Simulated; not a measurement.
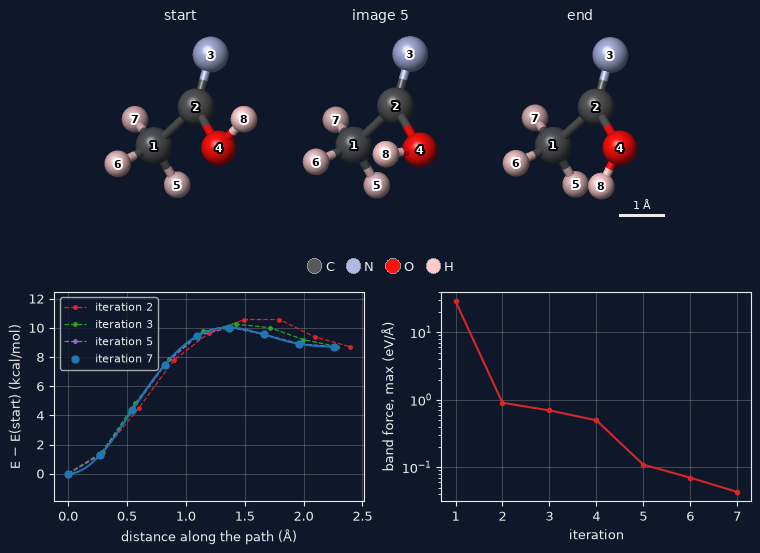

NEB run on C2H4NO (charge −1). Images are numbered from 0 (start) to 8 (end). The plot follows the band through its iterations. A ball-and-stick model, seen from a free direction.

Computed with RKS PBE0-D4/cc-pVDZ. Set-up: 7 movable images; climbing image; force threshold 0.05 eV/Å; iteration limit 60; starting path through a guess of the saddle point.

Q: Did the band converge, and can the barrier be trusted?

A: The result is final at these settings. The band converged in 7 iterations. The largest component of the band force went from 29 to 0.043 eV/Å. The climbing image converged on the top of the path. Its vibrational analysis gives one imaginary mode (304i cm⁻¹), as a transition state must have. The first iteration put the highest image at 82.2 kcal/mol. Forward barrier 10.0 kcal/mol, backward barrier 1.3 kcal/mol, with image 5 at the top; the reaction energy is +8.7 kcal/mol.

The run took roughly 110 core-seconds on a shared host.
